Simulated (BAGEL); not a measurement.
# B3LYP/6-31G(d) (density fitting with qzvpp-jkfit, spherical functions) run of C3H4ClF (SMILES C/C(F)=C\Cl)

What is the energy change on altering one bond length of C3H4ClF at B3LYP/6-31G* (density fitting with qzvpp-jkfit, spherical functions)? 

The calculation is run with BAGEL 1.2.2.

## (1) The structure to begin with

C3H4ClF has 9 atoms, charge 0, and is taken as a singlet. SMILES: `C/C(F)=C\Cl`. The coordinates come from a GFN2-xTB relaxation.

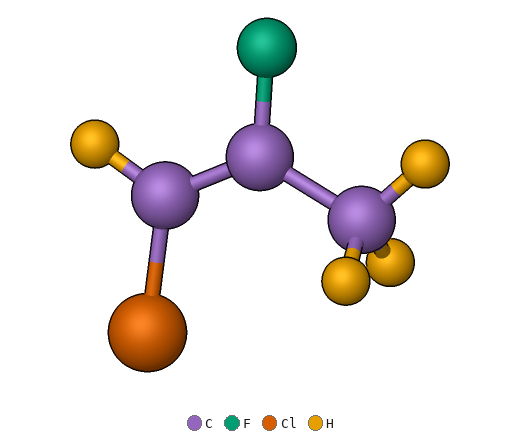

The structure, seen from a chosen angle (carbon purple, fluorine teal, chlorine orange, hydrogen amber).

## (2) A single-point energy at B3LYP/6-31G(d) (density fitting with qzvpp-jkfit, spherical functions)

The input, job.json:

```json
{ "bagel": [

{
  "title": "molecule",
  "basis": "6-31gs.json",
  "df_basis": "qzvpp-jkfit",
  "angstrom": true,
  "geometry": [
    { "atom": "C", "xyz": [   -0.140970,   -1.122640,   -0.219010 ] },
    { "atom": "C", "xyz": [    0.519750,    0.191320,    0.009940 ] },
    { "atom": "F", "xyz": [    1.869600,    0.167990,   -0.067980 ] },
    { "atom": "C", "xyz": [   -0.056480,    1.355560,    0.276800 ] },
    { "atom": "Cl", "xyz": [   -1.760720,    1.494330,    0.397310 ] },
    { "atom": "H", "xyz": [   -0.712410,   -1.417110,    0.659810 ] },
    { "atom": "H", "xyz": [    0.612040,   -1.877480,   -0.426680 ] },
    { "atom": "H", "xyz": [   -0.828690,   -1.058450,   -1.060600 ] },
    { "atom": "H", "xyz": [    0.497880,    2.266470,    0.430410 ] }
  ]
},
{
  "title": "ks",
  "xc_func": "b3lyp"
},
{
  "title": "print",
  "file": "orbitals.molden",
  "orbitals": true
}

]}
```

The basis set 6-31G* is read from a file made from the Basis Set Exchange's data (not shown).

Launch:

```bash
$ BAGEL_NUM_THREADS=1 BAGEL job.json > job.out
```

What it wrote:

```text
* using 1 threads per process

  ===============================================================
  ===============================================================

  *** Geometry ***

  { "atom" : "C", "xyz" : [     -0.266395,     -2.121482,     -0.413869 ] },
  { "atom" : "C", "xyz" : [      0.982185,      0.361542,      0.018784 ] },
  { "atom" : "F", "xyz" : [      3.533032,      0.317455,     -0.128464 ] },
  { "atom" : "C", "xyz" : [     -0.106732,      2.561637,      0.523076 ] },
  { "atom" : "Cl", "xyz" : [     -3.327279,      2.823874,      0.750807 ] },
  { "atom" : "H", "xyz" : [     -1.346260,     -2.677950,      1.246860 ] },
  { "atom" : "H", "xyz" : [      1.156588,     -3.547923,     -0.806308 ] },
  { "atom" : "H", "xyz" : [     -1.565997,     -2.000181,     -2.004244 ] },
  { "atom" : "H", "xyz" : [      0.940857,      4.283008,      0.813357 ] },

  Number of auxiliary basis functions:      502

  Since a DF basis is specified, we compute 2- and 3-index integrals:
    o Being stored without compression. Storage requirement is 0.027 GB

  Number of basis functions:       82
  Number of electrons      :       48

    * METHOD: MOLECULE                             0.28

  *** Kohn-Sham DFT ***

    * Removing 17704 points whose weight is below 1.00e-10
    * Grid points: 116450

  === Nuclear Repulsion ===
   211.7019076763

       - DIIS with orbital gradients will be used.

  === KS iteration (b3lyp / 6-31gs.json) ===
      0       -640.43166431          0.13627485           0.43
      1       -586.15430188          0.15845253           0.39
      2       -638.49866710          0.16295667           0.41
      3       -662.10403532          0.09552884           0.42
      4       -675.88981967          0.03743929           0.41
      5       -676.39850050          0.02487806           0.42
      6       -676.55056572          0.01745572           0.41
      7       -676.70530685          0.00694651           0.41
      8       -676.71747731          0.00422530           0.41
      9       -676.72724583          0.00038334           0.40
     10       -676.72733776          0.00014342           0.40
     11       -676.72735525          0.00005222           0.40
     12       -676.72735658          0.00001708           0.39
     13       -676.72735670          0.00000390           0.42
     14       -676.72735671          0.00000135           0.40
     15       -676.72735671          0.00000049           0.40
     16       -676.72735671          0.00000010           0.41
     17       -676.72735671          0.00000003           0.40
     18       -676.72735671          0.00000001           0.41
     19       -676.72735671          0.00000001           0.39
    * SCF iteration converged.

    * Permanent dipole moment:
           (   -0.024763,     0.359805,     0.073595) a.u.

    * METHOD: KS                                   8.81

    * METHOD: PRINT                                0.02

  ===============================================================
```

Wall time 9.3 s (1 thread of Arm Neoverse V1, shared host); peak memory 0.46 GiB.

## (3) The distorted shape

The input, input.json:

```json
{ "bagel" : [

{
  "title" : "molecule",
  "basis" : "6-31gs.json",
  "df_basis" : "qzvpp-jkfit",
  "angstrom" : true,
  "geometry" : [
    { "atom" : "C", "xyz" : [   -0.743346,   -0.518800,   -0.052883 ] },
    { "atom" : "C", "xyz" : [   -0.082626,    0.795160,    0.176067 ] },
    { "atom" : "F", "xyz" : [    1.267224,    0.771830,    0.098147 ] },
    { "atom" : "C", "xyz" : [   -0.658856,    1.959400,    0.442927 ] },
    { "atom" : "Cl", "xyz" : [   -2.363096,    2.098170,    0.563437 ] },
    { "atom" : "H", "xyz" : [   -1.314786,   -0.813270,    0.825937 ] },
    { "atom" : "H", "xyz" : [    0.612040,   -1.877480,   -0.426680 ] },
    { "atom" : "H", "xyz" : [   -1.431066,   -0.454610,   -0.894473 ] },
    { "atom" : "H", "xyz" : [   -0.104496,    2.870310,    0.596537 ] }
  ]
},
{ "title" : "ks", "xc_func" : "b3lyp" },
{ "title" : "print", "file" : "orbitals.molden", "orbitals" : true }

]}
```

The basis set 6-31G* is read from a file made from the Basis Set Exchange's data (not shown).

Launch:

```bash
$ BAGEL_NUM_THREADS=1 BAGEL input.json > input.out
```

What it wrote:

```text
* using 1 threads per process

  ===============================================================
  ===============================================================

  *** Geometry ***

  { "atom" : "C", "xyz" : [     -1.404720,     -0.980390,     -0.099934 ] },
  { "atom" : "C", "xyz" : [     -0.156141,      1.502635,      0.332718 ] },
  { "atom" : "F", "xyz" : [      2.394706,      1.458547,      0.185471 ] },
  { "atom" : "C", "xyz" : [     -1.245057,      3.702729,      0.837011 ] },
  { "atom" : "Cl", "xyz" : [     -4.465604,      3.964967,      1.064742 ] },
  { "atom" : "H", "xyz" : [     -2.484585,     -1.536858,      1.560795 ] },
  { "atom" : "H", "xyz" : [      1.156588,     -3.547923,     -0.806308 ] },
  { "atom" : "H", "xyz" : [     -2.704323,     -0.859088,     -1.690309 ] },
  { "atom" : "H", "xyz" : [     -0.197469,      5.424100,      1.127292 ] },

  Number of auxiliary basis functions:      502

  Since a DF basis is specified, we compute 2- and 3-index integrals:
    o Being stored without compression. Storage requirement is 0.027 GB

  Number of basis functions:       82
  Number of electrons      :       48

    * METHOD: MOLECULE                             0.29

  *** Kohn-Sham DFT ***

    * Removing 16852 points whose weight is below 1.00e-10
    * Grid points: 117302

  === Nuclear Repulsion ===
   209.0464526658

       - DIIS with orbital gradients will be used.

  === KS iteration (b3lyp / 6-31gs.json) ===
      0       -641.08911611          0.13494285           0.41
      1       -589.04640585          0.15626398           0.40
      2       -641.74640424          0.15228951           0.40
      3       -663.99030259          0.09085334           0.41
      4       -675.68148815          0.03752323           0.42
      5       -676.16671603          0.02798113           0.42
      6       -676.50331268          0.01127929           0.42
      7       -676.53829701          0.01036886           0.41
      8       -676.59009579          0.00420806           0.41
      9       -676.59628314          0.00195459           0.40
     10       -676.59863829          0.00063673           0.39
     11       -676.59877571          0.00027609           0.39
     12       -676.59882785          0.00004830           0.39
     13       -676.59882934          0.00000949           0.41
     14       -676.59882939          0.00000445           0.42
     15       -676.59882940          0.00000245           0.42
     16       -676.59882940          0.00000096           0.41
     17       -676.59882941          0.00000028           0.41
     18       -676.59882941          0.00000011           0.40
     19       -676.59882941          0.00000005           0.41
     20       -676.59882941          0.00000002           0.41
     21       -676.59882941          0.00000001           0.40
    * SCF iteration converged.

    * Permanent dipole moment:
           (    0.149219,     0.120725,     0.012228) a.u.

    * METHOD: KS                                   9.64

    * METHOD: PRINT                                0.02

  ===============================================================
```

Wall time 10 s (1 thread of Arm Neoverse V1, shared host); peak memory 0.47 GiB.

## (4) What came out

At B3LYP/6-31G* (density fitting with qzvpp-jkfit, spherical functions):

```
                                                         quantity          value
                                        first shape: total energy  -676.72736 Eh
                                       first shape: dipole moment         0.94 D
                                         first shape: HOMO energy       -6.57 eV
                                         first shape: LUMO energy        0.30 eV
                                       first shape: HOMO–LUMO gap        6.86 eV
                                    distorted shape: total energy  -676.59883 Eh
                                   distorted shape: dipole moment         0.49 D
                                     distorted shape: HOMO energy       -6.74 eV
                                     distorted shape: LUMO energy       -2.28 eV
                                   distorted shape: HOMO–LUMO gap        4.46 eV
energy change with the C1–H7 bond stretched from 1.086 to 1.955 Å       3.497 eV
```

In words: With the C1–H7 bond stretched from 1.086 to 1.955 Å the energy rises by 3.50 eV (337 kJ/mol). The first shape isn't relaxed at this level, so the change isn't measured from a minimum. A restricted reference can't describe the breaking bond well at this length.
